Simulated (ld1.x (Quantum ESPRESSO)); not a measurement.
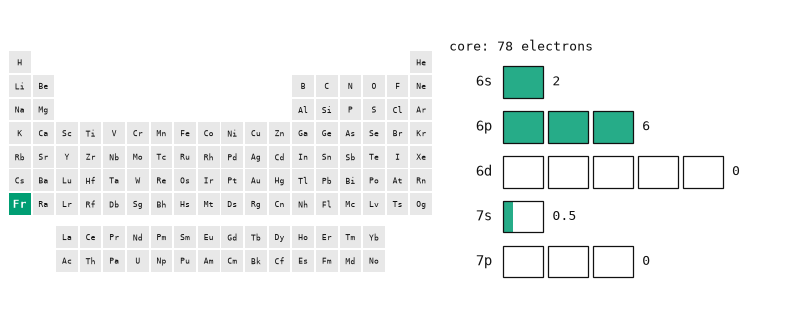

*Left, the place of francium in the periodic table; right, the valence shells of the reference configuration: a box for each of the 2l + 1 orbitals, shaded by the share of the shell that is filled, with the electron count at the right. The shells are those of the unaltered input.*

## Pseudopotential generation for Fr

Francium (Fr, Z = 87), core [Xe] 4f14 5d10, reference valence 6s2 6p6 6d0 7s0.5 7p0 (an ion of charge +0.5), valence charge 9. (This line and the method describe the unaltered input from which the odd one was made.) Level asked for: ultrasoft potential, PBE, scalar-relativistic, made with ld1.x (Quantum ESPRESSO) 7.5.

### Input file
```
 &input
   title='Fr', zed=87., rel=1, dft='noxc', iswitch=3,
   config='[Rn] 6d0 7s0.5 7p0',
   nld=3, rlderiv=3.75, eminld=-4.0, emaxld=5.0, deld=0.02
 /
 &inputp
   pseudotype=3, tm=.true., lloc=-1, rcloc=2.60,
   nlcc=.true., rcore=0.65,
   file_pseudopw='Fr.UPF', file_wfcaegen='ae.wfc', file_wfcncgen='nc.wfc', file_beta='beta', file_chi='chi', file_wfcusgen='us.wfc'
 /
6
6S  1  0   2.00   0.00  2.60  3.45  0.0
7S  2  0   0.50   0.00  2.60  3.45  0.0
6P  2  1   6.00   0.00  2.90  3.25  0.0
7P  3  1   0.00   0.00  2.90  3.25  0.0
6D  3  2   0.00   0.00  0.90  1.15  0.0
6D  3  2   0.00   1.00  0.90  1.15  0.0
 &test
   configts(1)='6s2 6p6 6d0 7s0.5 7p0'
 /
```

Command:
```bash
ld1.x < Fr.in > Fr.out
```

### Log
```
     Program LD1 v.7.5

 %%%%%%%%%%%%%%%%%%%%%%%%%%%%%%%%%%%%%%%%%%%%%%%%%%%%%%%%%%%%%%%%%%%%%%%%%%%%%%
     Error in routine set_dft_from_name (1):
     NOXC: unrecognized dft
 %%%%%%%%%%%%%%%%%%%%%%%%%%%%%%%%%%%%%%%%%%%%%%%%%%%%%%%%%%%%%%%%%%%%%%%%%%%%%%

     stopping ...
```

### Outcome

| quantity | value |
| --- | --- |
| outcome | refused by the program |
| hardware | 1 CPU thread, shared host |

### Diagnosis

One thing in this input was made wrong on purpose: functional typed as noxc. The generator stopped with the message “set_dft_from_name: NOXC: unrecognized dft”.

Timing: the run behind this lasted 0.59 s of wall time on one thread (processor not recorded).
